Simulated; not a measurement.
# A MoS2/WS2 heterostructure: alignment and tunnelling, part 4 of 5

Is the second crystal in MoS2/WS2 a barrier for electrons, for holes, or both? The lead is MoS2 3R layers and the layer set into it WS2 3R layers, on a common net of side 3.17 Å (+0.0 % and +0.0 % against typed lattice constants near PBE's). Layer spacings come from each crystal relaxed along the normal on that net, and the joins take the mean spacing. The first steps treat the bulk crystals alone. r2SCAN has lattice constants of its own, so the true strain differs.

r2SCAN+D3(BJ) DFT, plane waves, PAW files (the session's first sound run).

So far, slowest decay in the lead, at its filling level (Å⁻¹): step 6 (T(E) of the stack, stack MoS2 12 / WS2 3, barrier thickness …) 0.236.

## (8) Transmission through the layer, stack MoS2 12 / WS2 9, barrier thickness 18.56 Å

Level of this step: r2SCAN DFT, plane waves, PAW files; ballistic transmission by layer matching, the first crystal as both leads.

System of this step: MoS2 (12) / WS2 (9). The cell holds 21 atoms: 14 S, 4 Mo and 3 W. Cell: a = 3.170 Å, b = 3.170 Å, c = 43.201 Å, α = 87.9°, β = 92.1°, γ = 120.0°. Regions: 0: MoS2, 12 atoms (8 S and 4 Mo); 1: WS2, 9 atoms (6 S and 3 W). The structure's axis is c.

A thicker layer on the same net, with the same lead.

The input, input.yaml:

```yaml
crystal:
  lattice:
    - [3.17, 0.0, 0.0]
    - [-1.585, 2.74530053, 0.0]
    - [-1.585, 0.9151001767, 43.1621246197]
  atoms:
    - { symbol: S, position: [0.3333333333, 0.6666666667, 0.0] }
    - { symbol: Mo, position: [0.0119896636, -0.0119896636, 0.0359689908] }
    - { symbol: S, position: [0.357319383, 0.642680617, 0.071958149] }
    - { symbol: S, position: [0.0474705125, -0.0474705125, 0.1424115374] }
    - { symbol: Mo, position: [0.7261268428, 0.2738731572, 0.1783805283] }
    - { symbol: S, position: [0.0714565622, -0.0714565622, 0.2143696865] }
    - { symbol: S, position: [0.7616076916, 0.2383923084, 0.2848230748] }
    - { symbol: Mo, position: [0.4402640219, 0.5597359781, 0.3207920657] }
    - { symbol: S, position: [0.7855937413, 0.2144062587, 0.3567812239] }
    - { symbol: S, position: [0.4757448707, 0.5242551293, 0.4272346122] }
    - { symbol: Mo, position: [0.154401201, -0.154401201, 0.4632036031] }
    - { symbol: S, position: [0.4997309204, 0.5002690796, 0.4991927613] }
    - { symbol: S, position: [0.1900045645, -0.1900045645, 0.5700136934] }
    - { symbol: W, position: [0.8687123413, 0.1312876587, 0.606137024] }
    - { symbol: S, position: [0.214092167, -0.214092167, 0.6422765009] }
    - { symbol: S, position: [0.9044883256, 0.0955116744, 0.7134649769] }
    - { symbol: W, position: [0.5831961025, 0.4168038975, 0.7495883075] }
    - { symbol: S, position: [0.9285759281, 0.0714240719, 0.7857277844] }
    - { symbol: S, position: [0.6189720868, 0.3810279132, 0.8569162603] }
    - { symbol: W, position: [0.2976798636, -0.2976798636, 0.8930395909] }
    - { symbol: S, position: [0.6430596893, 0.3569403107, 0.9291790678] }
kpoints:
  mp_grid: { grid: [12, 12, 1] }
scf:
  occupations: { method: fermi_dirac, width: 0.02585 }
  max_iter: 120
hamiltonian:
  xc: r2scan
output:
  eigenvalues: true
  dos: { projected: true, e_range: [-5, 7], de: 0.05 }
  transmission:
    leads: [[4, 7]]
    kpoints: [[0.0, 0.0], [0.1797, 0.1823]]
    e_range: [-2.0, 2.5]
    de: 0.06
  write_potential: true
  write_density: true
  volumetric_format: npy
checkpoint:
  write: b9.run
  compress: false
  write_wavefunctions: false
```

The run is started by

```console
dft run input.yaml --threads 4 --pin off --max-ram 10240MiB --backend cpu --events-out ev --progress --plain --runs-dir out
```

Numbers of over 12 decimals in the logs are rounded to 6 here.

The program printed:

```text
[...]
Crystal: 21 atoms, lattice volume = 375.623 Å³
Basis set: ecut = 500 eV, 9469 PW (Γ), exchange–correlation on 96×96×1280 points (64 copies of the dense FFT grid, shifted against one another)
Bands: 112, of which v1, the nominal top of the filled ones, is band 91 counted from 1 (90 counted from 0)
Symmetry: 2 space group operations
k-points: 43 of 144 (time reversal used)
[...]
k-point 42: bands = [... 87 lower, 9.5617, 9.6145, 9.6602, 9.6930, 12.6851, 12.6973, 12.7125, 12.7268, ... 17 higher]
--- Transmission ---
  basis      : 91 plane waves across, 66 finite elements along
  points     : 2, as listed
[...]
channels       : 0.000000e0 a spin
[...]
slowest decay  : 0.2300 /Å at (0.1797, 0.1823)
  junction   : crystal 0 to crystal 0, 10.77 to 47.79 Å
    transmission   : 0.000000e0 a spin
[...]
[key lines of the parts left out:]
SCF converged after 10 iterations
Free energy (F): -63763.465921 eV
Fermi energy:    11.590652 eV
```

Wall time 35 s (4 threads of AMD EPYC 9R45, shared host); peak memory 2.9 GiB.

At the listed wavevectors the lead's channels close after -0.56 eV and open again at +0.52 eV (grid energies). At +0.72 eV, 0.2 eV over the upper of these grid energies, the mean transmission is 0.051, and at -0.76 eV it is 0.42. In the worse lead the potential repeats within 3.4 meV, which the program lets pass.

## (9) Comparing the runs

Times are for 4 threads of AMD EPYC 9R45, shared host. The series side by side:

| no. | barrier thickness (Å) | potential step in the lower lead (meV) | time | memory (GiB) |
| --- | --- | --- | --- | --- |
| 1 | 6.18 | 1.7 | 16 s | 1.7 |
| 2 | 12.37 | 2.7 | 11 s | 1.9 |
| 3 | 18.56 | 3.4 | 35 s | 2.9 |

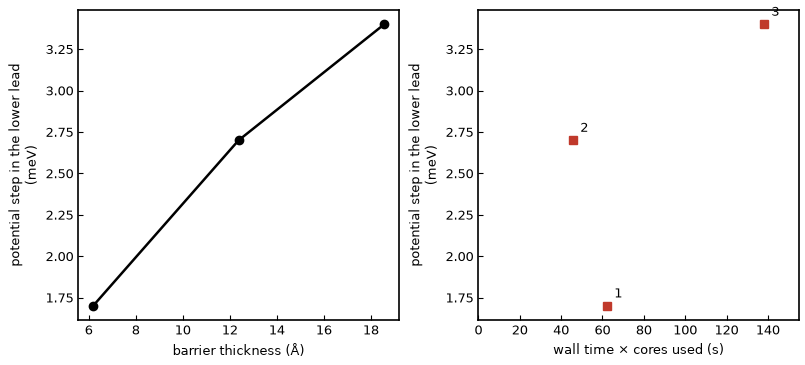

The series as plots; the last panel sets the first result against cost, with the runs numbered as in the table.

The runs together. The transmission, mean over the listed wavevectors by energy, zero at the Fermi level:

| energy (eV) | 6.18 | 12.37 | 18.56 |
| --- | --- | --- | --- |
| -2.0000 | 0.481 | 0.427 | 0.352 |
| -1.7600 | 0 | 0 | 0 |
| -1.5800 | 0.479 | 0.423 | 0.356 |
| -1.5200 | 0.478 | 0.422 | 0.363 |
| -1.2800 | 0.471 | 0.424 | 0.420 |
| -0.9800 | 0.455 | 0.453 | 0.500 |
| -0.7400 | 0.421 | 0.498 | 0.411 |
| -0.5000 | 0.0787 | 0 | 0 |
| -0.2600 | 0 | 0 | 0 |
| -0.0200 | 0 | 0 | 0 |
| 0.2200 | 0 | 0 | 0 |
| 0.5200 | 0.0223 | 0.0135 | 0.00226 |
| 0.7600 | 0.322 | 0.150 | 0.0780 |
| 0.8800 | 0.343 | 0.240 | 0.307 |
| 1.0000 | 0.318 | 0.313 | 0.475 |
| 1.2400 | 0 | 0 | 0 |
| 1.4200 | 0.381 | 0.185 | 0.126 |
| 1.4800 | 0.344 | 0.112 | 0.0322 |
| 1.7200 | 0.00106 | 1.1e-4 | 4.7e-5 |
| 1.9600 | 0.0639 | 0.385 | 0.431 |
| 2.0200 | 0.00820 | 0 | 0 |
| 2.2600 | 0 | 0 | 0 |
| 2.5000 | 0 | 0 | 0 |

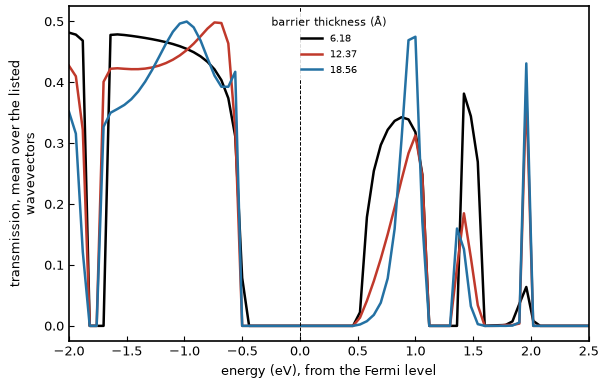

Transmission, mean over the listed wavevectors, plotted against energy.

## (10) Aligning the bands

This step: Band offsets by the line-up of averaged potentials, r2SCAN DFT, plane waves, PAW files.

The middles of both crystals in the thickest stack are taken as bulk-like. The averaged potential there ties each bulk run's band edges to one scale.

The input, align.yaml:

```yaml
offset:
  left: { bulk: { run: MoS2.run }, window: [6.664, 14.865], period: 6.1468 }
  right: { bulk: { run: WS2.run }, window: [29.239, 35.43], period: 6.1917 }
  interface: { run: b9.run, axis: 3 }
```

The run is started by

```console
dft align-bands align.yaml -- --threads 4 --pin off
```

The program printed:

```text
valence offset +0.157 eV, conduction offset +0.295 eV (right less left)
  left: levels by r2scan on the potential of r2scan; from 6.66 to 14.87 Å its average varies by 0.0045 eV and climbs by +0.0045; the bulk's density to 0.00 %
  right: levels by r2scan on the potential of r2scan; from 29.24 to 35.43 Å its average varies by 0.0044 eV and climbs by -0.0044; the bulk's density to 0.00 %
  line-up +0.0959 eV
```

Elapsed: 0.06 s, on 4 threads.

This step gave:

```
valence-band offset                            : 0.1567 eV
conduction-band offset                         : 0.2952 eV
line-up of the mean potentials                 : 0.09586 eV
climb of the potential across the left window  : 0.004544 eV
climb of the potential across the right window : -0.004423 eV
```

The valence offset is +0.16 eV. Inside the windows the averaged potential varies by 0.0045 eV at most, within the program's limit of 0.03 eV. By hand: the valence edge lies +6.024 eV from the mean potential in the first crystal and +6.085 eV in the second, and the means differ by +0.096 eV across the join, so the offset is (+6.085) − (+6.024) + (+0.096) = +0.157 eV.

## (11) The alignment as a diagram

This step: Band alignment, r2SCAN DFT, plane waves, PAW files.

No new run: the edges on one scale.

The band alignment (eV, zero at the valence edge of the left side):

|  | conduction bottom | valence top |
| --- | --- | --- |
| MoS2 (r2SCAN) | 1.01 | 0.00 |
| WS2 (r2SCAN) | 1.30 | 0.16 |

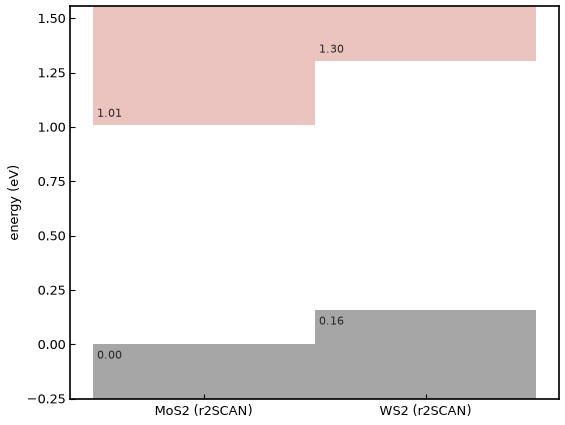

Band alignment. Shaded: valence and conduction bands.

## (12) Relaxing the interfaces

This step: r2SCAN+D3(BJ) DFT, plane waves, PAW files.

The stack is relaxed at a fixed cell, since the spacings at the joins were only estimated. The total length stays as laid. The atoms in the middle of the lead are held.

input.yaml: that of step 8 with these lines changed.

```diff
@@ -30,3 +30,3 @@
 scf:
-  occupations: { method: fermi_dirac, width: 0.02585 }
+  occupations: { method: fixed }
   max_iter: 120
@@ -34,16 +34,8 @@
   xc: r2scan
+  dispersion: d3bj
+relax:
+  f_tol: 0.03
+  max_steps: 40
+  constraints: [{ sites: [3, 4, 5, 6, 7, 8] }]
 output:
-  eigenvalues: true
-  dos: { projected: true, e_range: [-5, 7], de: 0.05 }
-  transmission:
-    leads: [[4, 7]]
-    kpoints: [[0.0, 0.0], [0.1797, 0.1823]]
-    e_range: [-2.0, 2.5]
-    de: 0.06
-  write_potential: true
-  write_density: true
-  volumetric_format: npy
-checkpoint:
-  write: b9.run
-  compress: false
-  write_wavefunctions: false
+  forces: true
```

The run is started by

```console
dft run input.yaml --threads 4 --pin off --max-ram 10240MiB --backend cpu --events-out ev --progress --plain --runs-dir out
```

The program printed:

```text
[...]
Crystal: 21 atoms, lattice volume = 375.623 Å³
Basis set: ecut = 500 eV, 9469 PW (Γ), exchange–correlation on 96×96×1280 points (64 copies of the dense FFT grid, shifted against one another)
Bands: 112, of which v1, the nominal top of the filled ones, is band 91 counted from 1 (90 counted from 0)
Symmetry: 2 space group operations
k-points: 43 of 144 (time reversal used)
[...]
SCF iter   1: F=—  HF=-63767.294583 eV  |F-HF|=—  |Δ(HF+E_count)|=         —  Δρ=9.47e-3  dr2=4.34e-1  dr2_τ=4.60e-1  ethr=1.77e-3  ⟨swp⟩=5.0  Hψ=16620  notcnv=0  defer=619
[...]
SCF iter   7: F=-63767.683175 eV  HF=-63767.683182 eV  |F-HF|=6.89e-6  |Δ(HF+E_count)|=   5.87e-6  Δρ=2.53e-5  dr2=9.41e-6  dr2_τ=3.97e-7  ethr=1.24e-8  ⟨swp⟩=4.6  Hψ=15430  notcnv=0
SCF 1 converged in 7 iterations: F = -63767.683175 eV  dr2 = 9.41e-6
[...]
relax step   1: F+E_penalty+E_count = -63767.68317476 eV  Δ(F+E_penalty+E_count) = +0.000e0 eV  max|allowed force component| = 4.727e-3 eV/Å  Δτ_max = 0.0000 Å  (7 SCF iters, dr2 threshold 2.25e-5 eV, accepted)
[...]
SCF iter   5: F=-63767.683181 eV  HF=-63767.683181 eV  |F-HF|=8.66e-10  |Δ(HF+E_count)|=   5.25e-8  Δρ=1.05e-6  dr2=4.70e-9  dr2_τ=2.29e-10  ethr=5.49e-11  ⟨swp⟩=3.0  Hψ=17490  notcnv=0
SCF 2 converged in 5 iterations: F = -63767.683181 eV  dr2 = 4.70e-9
[...]
relax step   2: F+E_penalty+E_count = -63767.68318122 eV  Δ(F+E_penalty+E_count) = -6.456e-6 eV  max|allowed force component| = 5.174e-3 eV/Å  Δτ_max = 0.0000 Å  (5 SCF iters, accepted)
[...]
SCF iter   2: F=-63767.683181 eV  HF=-63767.683181 eV  |F-HF|=5.60e-10  |Δ(HF+E_count)|=  8.44e-10  Δρ=5.95e-7  dr2=2.07e-9  dr2_τ=1.06e-10  ethr=2.58e-12  ⟨swp⟩=3.0  Hψ=10399  notcnv=0
SCF 3 converged in 2 iterations: F = -63767.683181 eV  dr2 = 2.07e-9
SCF converged after 2 iterations
Free energy (F): -63767.683181 eV
[...]
Internal energy: -63767.683181 eV  (E = F + TS)
E sigma→0 (E₀):  -63767.683181 eV
Fermi energy:    11.165151 eV
[...]
--- Forces (eV/Å), atoms counted from 1 ---
  atom   1  S      0.00000148    -0.00000085     0.00141902
  atom   2  Mo    -0.00000021     0.00000012    -0.00106467
  atom   3  S      0.00000064    -0.00000037    -0.00118123
  atom   4  S     -0.00000099     0.00000057     0.00212544
  atom   5  Mo    -0.00000011     0.00000006    -0.00165867
  atom   6  S      0.00000207    -0.00000120    -0.00059636
  atom   7  S      0.00000052    -0.00000030     0.00219359
  atom   8  Mo    -0.00000013     0.00000008    -0.00154200
  atom   9  S     -0.00000102     0.00000059    -0.00052289
  atom  10  S     -0.00000096     0.00000056     0.00235360
  atom  11  Mo    -0.00000013     0.00000007    -0.00190030
  atom  12  S      0.00000048    -0.00000028    -0.00213003
  atom  13  S      0.00000376    -0.00000217     0.00517509
  atom  14  W      0.00000008    -0.00000004    -0.00148941
  atom  15  S     -0.00000127     0.00000073    -0.00272680
  atom  16  S      0.00000050    -0.00000029     0.00404471
  atom  17  W     -0.00000041     0.00000024    -0.00052609
  atom  18  S      0.00000258    -0.00000149    -0.00352250
  atom  19  S     -0.00000214     0.00000124     0.00357738
  atom  20  W      0.00000041    -0.00000023     0.00044195
  atom  21  S      0.00000201    -0.00000116    -0.00246796
  max |Σ_I F_I| component: 7.15e-6 eV/Å
--- Relaxed structure (2 steps of the walk, 2 accepted, 0 SCFs on fresh bases) ---
  F+E_penalty+E_count = -63767.68318122 eV   max|allowed force component| = 5.174e-3 eV/Å
  atoms:
    - { symbol: S, position: [0.333333, 0.666667, 0] }
    - { symbol: Mo, position: [0.011990, -0.011990, 0.0359689908] }
    - { symbol: S, position: [0.357319, 0.642680617, 0.071958149] }
    - { symbol: S, position: [0.047471, -0.047471, 0.1424115374] }
    - { symbol: Mo, position: [0.726127, 0.273873, 0.178381] }
    - { symbol: S, position: [0.071457, -0.071457, 0.2143696865] }
    - { symbol: S, position: [0.761608, 0.238392, 0.284823] }
    - { symbol: Mo, position: [0.440264, 0.559736, 0.3207920657] }
    - { symbol: S, position: [0.785594, 0.214406, 0.3567812239] }
    - { symbol: S, position: [0.475745, 0.524255, 0.427235] }
    - { symbol: Mo, position: [0.154401, -0.154401, 0.4632036031] }
    - { symbol: S, position: [0.499731, 0.500269, 0.499193] }
    - { symbol: S, position: [0.190005, -0.190005, 0.5700136934] }
    - { symbol: W, position: [0.868712, 0.131288, 0.606137024] }
    - { symbol: S, position: [0.214092, -0.214092, 0.6422765009] }
    - { symbol: S, position: [0.904488, 0.095512, 0.7134649769] }
    - { symbol: W, position: [0.583196, 0.416804, 0.749588] }
    - { symbol: S, position: [0.928576, 0.071424, 0.785728] }
    - { symbol: S, position: [0.618972, 0.381028, 0.856916] }
    - { symbol: W, position: [0.297680, -0.297680, 0.893040] }
    - { symbol: S, position: [0.643060, 0.356940, 0.929179] }
```

Wall time 42 s (4 threads); peak memory 2.7 GiB; 2.8 min of CPU time.

Hardly anything moved in the relaxation; the energy changed by under 0.2 meV an atom.

Numbers from this step:

- free energy: -63767.6832 eV
- Fermi energy: 11.17 eV

The largest force component on a free atom ends at 0.0052 eV/Å.

## (13) T(E) with relaxed joins, stack MoS2 12 / WS2 9, barrier thickness 18.56 Å

This step: r2SCAN DFT, plane waves, PAW files; ballistic transmission by layer matching, the first crystal as both leads.

T(E) again on the relaxed positions.

input.yaml: that of step 12 with these lines changed.

```diff
@@ -30,3 +30,3 @@
 scf:
-  occupations: { method: fixed }
+  occupations: { method: fermi_dirac, width: 0.02585 }
   max_iter: 120
@@ -34,8 +34,16 @@
   xc: r2scan
-  dispersion: d3bj
-relax:
-  f_tol: 0.03
-  max_steps: 40
-  constraints: [{ sites: [3, 4, 5, 6, 7, 8] }]
 output:
-  forces: true
+  eigenvalues: true
+  dos: null
+  transmission:
+    leads: [[4, 7]]
+    kpoints: [[0.0, 0.0], [0.1797, 0.1823]]
+    e_range: [-2.0, 2.5]
+    de: 0.06
+  write_potential: true
+  write_density: true
+  volumetric_format: npy
+checkpoint:
+  write: relaxed.run
+  compress: false
+  write_wavefunctions: false
```

The program printed:

```text
[...]
Crystal: 21 atoms, lattice volume = 375.623 Å³
Basis set: ecut = 500 eV, 9469 PW (Γ), exchange–correlation on 96×96×1280 points (64 copies of the dense FFT grid, shifted against one another)
Bands: 112, of which v1, the nominal top of the filled ones, is band 91 counted from 1 (90 counted from 0)
Symmetry: 2 space group operations
k-points: 43 of 144 (time reversal used)
[...]
SCF iter   1: F=—  HF=-63763.077380 eV  |F-HF|=—  |Δ(HF+E_count)|=         —  Δρ=9.48e-3  dr2=4.36e-1  dr2_τ=4.60e-1  ethr=1.77e-3  ⟨swp⟩=6.2  Hψ=20106  notcnv=0  defer=4
[...]
SCF iter  10: F=-63763.465921 eV  HF=-63763.465921 eV  |F-HF|=5.09e-9  |Δ(HF+E_count)|=   1.93e-8  Δρ=1.92e-6  dr2=2.75e-8  dr2_τ=2.31e-9  ethr=5.49e-11  ⟨swp⟩=9.0  Hψ=15232  notcnv=0
SCF 1 converged in 10 iterations: F = -63763.465921 eV  dr2 = 2.75e-8
[...]
transmission: 18 of 132 steps passed
transmission: 34 of 132 steps passed
[...]
transmission: 132 of 132 steps passed
SCF converged after 10 iterations
Free energy (F): -63763.465921 eV
[...]
Internal energy: -63763.465921 eV  (E = F + TS)
E sigma→0 (E₀):  -63763.465921 eV
Fermi energy:    11.590652 eV
[...]
--- Band table (eV; the first three rows and the last of 43) ---
  k-point 0: bands = [... 87 lower, 10.8628, 10.9101, 11.0611, 11.1651, 13.2074, 13.2074, 13.2289, 13.2289, ... 17 higher]
  k-point 1: bands = [... 87 lower, 10.7102, 10.7520, 10.8589, 10.9492, 13.1339, 13.1483, 13.1610, 13.1700, ... 17 higher]
  k-point 2: bands = [... 87 lower, 10.2219, 10.2547, 10.3008, 10.3564, 12.6572, 12.7561, 12.8495, 12.9790, ... 17 higher]
  k-point 42: bands = [... 87 lower, 9.5617, 9.6145, 9.6602, 9.6930, 12.6851, 12.6973, 12.7125, 12.7268, ... 17 higher]
--- Transmission ---
  basis      : 91 plane waves across, 66 finite elements along
  points     : 2, as listed
[...]
channels       : 0.000000e0 a spin
[...]
slowest decay  : 0.2300 /Å at (0.1797, 0.1823)
  junction   : crystal 0 to crystal 0, 10.77 to 47.79 Å
    transmission   : 0.000000e0 a spin
[...]
```

It took 33 s on 4 threads; peak memory 2.8 GiB; 2.2 min of CPU time.

This step gave:

| Quantity | Value |
| --- | --- |
| free energy | -63763.4659 eV |
| Fermi energy | 11.59 eV |

One spin. Transmission, mean over the listed wavevectors against energy, zero at the Fermi level:

| energy (eV) | transmission, mean over the listed wavevectors |
| --- | --- |
| -2.0000 | 0.352 |
| -1.7600 | 0 |
| -1.5200 | 0.363 |
| -1.2800 | 0.420 |
| -0.9800 | 0.500 |
| -0.7400 | 0.411 |
| -0.5000 | 0 |
| -0.2600 | 0 |
| -0.0200 | 0 |
| 0.2200 | 0 |
| 0.5200 | 0.00226 |
| 0.7600 | 0.0780 |
| 1.0000 | 0.475 |
| 1.2400 | 0 |
| 1.3600 | 0.160 |
| 1.4800 | 0.0322 |
| 1.7200 | 4.7e-5 |
| 1.9600 | 0.431 |
| 2.0200 | 0 |
| 2.2600 | 0 |
| 2.5000 | 0 |

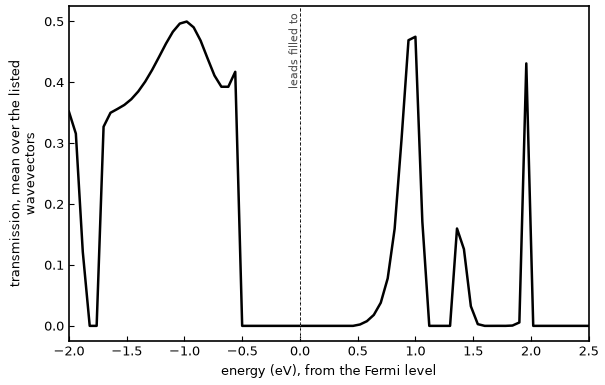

Transmission, mean over the listed wavevectors, plotted against energy.

At the listed wavevectors the lead's channels close after -0.56 eV and open again at +0.52 eV (grid energies). At +0.72 eV, 0.2 eV over the upper of these grid energies, the mean transmission is 0.051, and at -0.76 eV it is 0.42. In the worse lead the potential repeats within 3.4 meV, which the program lets pass.

## (14) Band offsets on the relaxed joins

This step: Band offsets by the line-up of averaged potentials, r2SCAN DFT, plane waves, PAW files.

The spacings at the joins set the interface dipole, so the alignment is repeated on the relaxed stack.

The input, align.yaml:

```yaml
offset:
  left: { bulk: { run: MoS2.run }, window: [6.664, 14.865], period: 6.1468 }
  right: { bulk: { run: WS2.run }, window: [29.239, 35.43], period: 6.1917 }
  interface: { run: relaxed.run, axis: 3 }
```

The run is started by

```console
dft align-bands align.yaml -- --threads 4 --pin off
```

The program printed:

```text
valence offset +0.157 eV, conduction offset +0.295 eV (right less left)
[...]
line-up +0.0959 eV
```

It took 0.06 s on 4 threads.

The valence offset is +0.16 eV. Inside the windows the averaged potential varies by 0.0045 eV at most, within the program's limit of 0.03 eV. By hand: the valence edge lies +6.024 eV from the mean potential in the first crystal and +6.085 eV in the second, and the means differ by +0.096 eV across the join, so the offset is (+6.085) − (+6.024) + (+0.096) = +0.157 eV.

(Part 4 of 5 ends here.)

[Logs are printed without paths, hosts, clocks, repeated set-up lines and the standing remarks that a program may print on its own settings, such as how far it seeks lower states.]

[Hosts, paths, dates, database ids (printed as entryN), source tags and the programs' standing remarks are cut or masked in the printed files.]
